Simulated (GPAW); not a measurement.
# AsP (honeycomb bilayer): changed settings of a GW run in GPAW

Aim: change inputs of a GW run on AsP (honeycomb bilayer) and see what moves.

Main program and level: GPAW 26.7.0; LDA and many-body steps on it, plane waves.

### 1. The starting structure

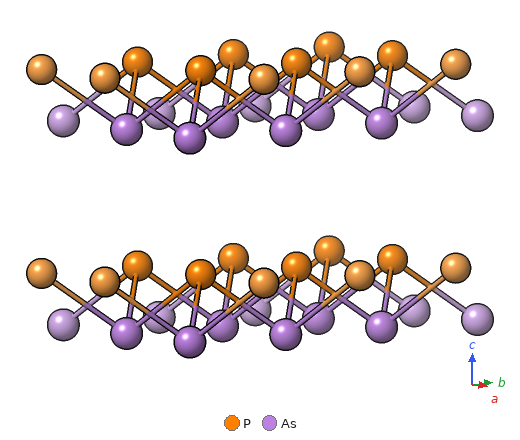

The starting structure, seen from the side, with the c axis up (phosphorus orange, arsenic purple). 2×3×1 cells are drawn. Some periodic images of atoms are drawn too.

The cell holds 4 atoms: 2 P and 2 As. Cell: a = 3.393 Å, b = 3.393 Å, c = 16.900 Å, α = 90.0°, β = 90.0°, γ = 120.0°. It derives from AsP. Vacuum lies along c.

Coordinates:

```xyz
4
Lattice="3.3933 0.0000 0.0000 -1.6967 2.9387 0.0000 0.0000 0.0000 16.9000" Properties=species:S:1:pos:R:3
P     0.0000    1.9591    6.9466
As    1.6967    0.9796    5.6282
P     0.0000    1.9591   11.2711
As    1.6967    0.9796    9.9536
```

The structure was relaxed with LDA. The runs that relaxed it are not among those shown.

### 2. Base

This step: GPAW 26.7.0; G0W0 on LDA, plane waves, PAW.

G0W0 replaces the xc potential by the self-energy, built once from these orbitals. Only a window of levels is corrected, while the sums run over the empty bands that the input names.

The input, run.py:

```python
import json
import numpy as np
from gpaw.mpi import world
from gpaw.response.g0w0 import G0W0

gw = G0W0('full.gpw',
    filename='gw',
    kpts=[0, 2, 5, 9],
    bands=(8, 12),
    ecut=24,
    nbands=44,
    truncation='2D',
    integrate_gamma='sphere',
    q0_correction=True,
    frequencies={'type': 'nonlinear', 'domega0': 0.15, 'omega2': 15.0},
    eta=0.1,
    nblocksmax=True)
gw.calculate()
res = {mode: {k: v for k, v in r.items() if k != 'sigma_eskwn'}
       for mode, r in gw.all_results.items()}

if world.rank == 0:
    with open('result.json', 'w') as f:
        json.dump(res, f, default=lambda x: x.tolist())
```

On the command line:

```bash
mpirun -n 8 gpaw python run.py
```

Numbers of over 12 decimals in the logs are rounded to 6 here.

The log of the run:

```text
Using integrator: PointIntegrator
NonLinearFrequencyDescriptor(from 0.000 to 34.053 eV, 118 points)
Nonperiodic BCs:  [False False  True]
Using integrator: PointIntegrator
NonLinearFrequencyDescriptor(from 0.000 to 34.053 eV, 118 points)
Nonperiodic BCs:  [False False  True]
Applying analytical 2D correction to W:
    Evaluating Gamma point contribution to W on a 17x17x1 grid
  ___  _ _ _
 |   || | | |
 | | || | | |
 |__ ||_____|
 |___|

BZ k-points: Symmetries present (total): 6

  [... matrices ...]
144 k-points: 12 x 12 x 1 Monkhorst-Pack grid + [1/24,1/24,0.000000]
19 k-points in the irreducible part of the Brillouin zone
       k-points in crystal coordinates                weights
   0:    -0.00000000   -0.00000000    0.00000000          1/144
   1:     0.08333333   -0.00000000    0.00000000          6/144
   2:     0.16666667   -0.08333333    0.00000000          6/144
   3:     0.16666667   -0.00000000    0.00000000          6/144
   4:     0.25000000   -0.08333333    0.00000000         12/144
   5:     0.25000000   -0.00000000    0.00000000          6/144
   6:     0.33333333   -0.16666667    0.00000000          6/144
   7:     0.33333333   -0.08333333    0.00000000         12/144
   8:     0.33333333   -0.00000000    0.00000000          6/144
   9:     0.33333333    0.33333333    0.00000000          2/144
          ...
  18:     0.50000000    0.50000000    0.00000000          3/144

Distributing spins, k-points and bands (1 x 4 x 4) over 2 processes
Number of blocks: 4

Quasi particle states:
k-points (IBZ indices): [0, 2, 5, 9]
Band range: (8, 12)
  [... matrices ...]
Computational parameters:
Plane wave cut-off: 24 eV
Number of bands: 44
Coulomb cutoff: 2D
Broadening: 0.1 eV

fxc modes: GW
Kernel: RPA
Using full-frequency real axis integration
Summing all q:

Calculating screened Coulomb potential
2D Coulomb truncation
NonLinearFrequencyDescriptor(from 0.000 to 34.053 eV, 118 points)
Removing empty qpoint cache files...

Calculating chi0 body with:
    Ground state adapter containing:
    Number of spins: 1
    Number of kpoints: 144
    Number of irreducible kpoints: 19
    Number of completely occupied states: 10
    Number of partially occupied states: 10
    Occupied states memory: 4.15283203125 M / cpu

    Linear response parametrization:
    q_c: [-2.0816681711721685e-17, -2.0816681711721685e-17, 0.0]
    Number of frequency points: 118
    Planewave cutoff: 24.0
    Number of bands: 44
    Number of planewaves: 55
    Broadening (eta): 0.1
    comm.size: 8
    kncomm.size: 2
    blockcomm.size: 4

    Memory estimate of potentially large arrays:
        chi0_wGG: 1.361656 M / cpu
Integrating chi0 body.

Symmetries of q_c:
    Direct symmetries (Uq -> q): 6
    Indirect symmetries (TUq -> q): 6
In total 12 allowed symmetries.

  [... matrices ...]
19 groups of equivalent kpoints. 86.805556% reduction.

Integral kind: spectral function
Integrating chi0 head and wings.

Symmetries of q_c:
    Direct symmetries (Uq -> q): 6
    Indirect symmetries (TUq -> q): 6
In total 12 allowed symmetries.

  [... matrices ...]
19 groups of equivalent kpoints. 86.805556% reduction.

Integral kind: spectral function wings

Calculating chi0 body with:
    Ground state adapter containing:
    Number of spins: 1
    Number of kpoints: 144
    Number of irreducible kpoints: 19
    Number of completely occupied states: 10
    Number of partially occupied states: 10
[... the further q-points ...]

Results:
f:      Occupation numbers
eps:     KS-eigenvalues [eV]
vxc:     KS vxc [eV]
exx:     Exact exchange [eV]
sigma:   Self-energies [eV]
dsigma:  Self-energy derivatives
Z:       Renormalization factors
qp:      QP-energies [eV]

k-point 0 (0): (-0.000, -0.000, 0.000)                GW
band       f     eps     vxc     exx   sigma  dsigma       Z      qp
                                                                   GW
   8   1.000  -0.311 -15.452 -16.463   1.805  -0.302   0.768   0.300
   9   1.000   0.038 -13.014 -14.353   1.667  -0.324   0.755   0.286
  10   0.000   2.295 -15.283 -10.482  -2.568  -0.286   0.777   4.032
  11   0.000   2.827 -15.349 -10.425  -2.613  -0.293   0.773   4.614

k-point 1 (2): (0.167, -0.083, 0.000)                GW
band       f     eps     vxc     exx   sigma  dsigma       Z      qp
                                                                   GW
   8   1.000  -1.083 -14.911 -16.190   1.949  -0.317   0.760  -0.574
   9   1.000   0.163 -13.499 -14.812   1.716  -0.320   0.757   0.468
[...]
k-point 2 (5): (0.250, -0.000, 0.000)                GW
band       f     eps     vxc     exx   sigma  dsigma       Z      qp
                                                                   GW
[...]
k-point 3 (9): (0.333, 0.333, 0.000)                GW
band       f     eps     vxc     exx   sigma  dsigma       Z      qp
                                                                   GW
[...]
9   1.000  -1.984 -13.810 -16.152   2.627  -0.389   0.720  -1.779
  10   0.000   0.816 -11.171  -7.380  -2.342  -0.300   0.769   1.931
  11   0.000   1.971 -11.974  -7.676  -2.626  -0.323   0.756   3.235
```

Run time: 4.6 min. Hardware: 8 MPI ranks of Arm Neoverse V1, shared host; peak memory 3.5 GiB; 25 min of CPU time.

Numbers from this step:

| Property | Result |
| --- | --- |
| G0W0 gap on the mesh | 1.463 eV |
| least direct G0W0 gap on the computed points | 2.509 eV |
| Z at the valence top | 0.7575 |
| Z at the conduction bottom | 0.7695 |
| starting gap on the mesh | 0.6531 eV |
| k of the valence top | 0.1667, -0.0833, 0 |
| k of the conduction bottom | 0.3333, 0.3333, 0 |

The gap on the mesh goes from 0.65 eV to 1.46 eV, a correction of +0.81 eV.

### 3. Unknown kernel

This step: G0W0 with a vertex from the B3LYP kernel on LDA, plane waves, PAW.

Edit run.py of step 2 so:

```diff
@@ -9,4 +9,4 @@
     bands=(8, 12),
-    ecut=24,
-    nbands=44,
+    ecut=32,
+    nbands=69,
     truncation='2D',
@@ -16,3 +16,4 @@
     eta=0.1,
-    nblocksmax=True)
+    nblocksmax=True,
+    xc='B3LYP')
 gw.calculate()
```

On the command line:

```bash
mpirun -n 8 gpaw python run.py
```

The log of the run:

```text
Using integrator: PointIntegrator
NonLinearFrequencyDescriptor(from 0.000 to 42.962 eV, 132 points)
Nonperiodic BCs:  [False False  True]
Using integrator: PointIntegrator
NonLinearFrequencyDescriptor(from 0.000 to 42.962 eV, 132 points)
Nonperiodic BCs:  [False False  True]

--- the script ended with ---
AttributeError: 'XCFlags' object has no attribute 'xc'
```

The job ended after 26 s (8 MPI ranks; peak memory 1.6 GiB).

The run stopped with an error after 26 s.

The program's words: AttributeError: 'XCFlags' object has no attribute 'xc'

The fault put into this input: unknown kernel.

### 4. Side by side

Times are wall times on 8 MPI ranks of Arm Neoverse V1, shared host, good to a factor of about two.

| run | mesh | bands | screening cutoff (eV) | DFT gap (eV) | gap on the mesh (eV) | direct (eV) | time |
| --- | --- | --- | --- | --- | --- | --- | --- |
| base | 12×12×1 | 44 | 24 | 0.653 | 1.463 | 2.509 | 4.6 min |

### 5. What came out

```json
{"base": "1.463 eV", "known limits": "not at the basis limit; no spin-orbit coupling"}
```

Bands and cutoff are finite, so the gap is not at the basis limit. The miss can reach some tenths of an eV and take either sign; the mesh is an error of its own. These stock PAW sets were not made for GW; the filled d or f shell of As lies in the frozen core, which bears on start and correction. Mesh or cutoff lie under what a gap needs, so these runs test behaviour and cost; their gaps are not to be quoted. The many-body steps are scalar-relativistic: spin-orbit coupling is not in them.

[Paths, hosts, dates, memory and timing lines, banners, echoed tables and standing remarks are left out of the program output.]

[Logs are printed without paths, hosts, clocks, repeated set-up lines and the standing remarks that a program may print on its own settings, such as how far it seeks lower states.]

[Runs of the session that timed out or met a known fault of the program may be left out.]

[Hosts, paths, dates, database ids (printed as entryN), source tags and the programs' standing remarks are cut or masked in the printed files.]
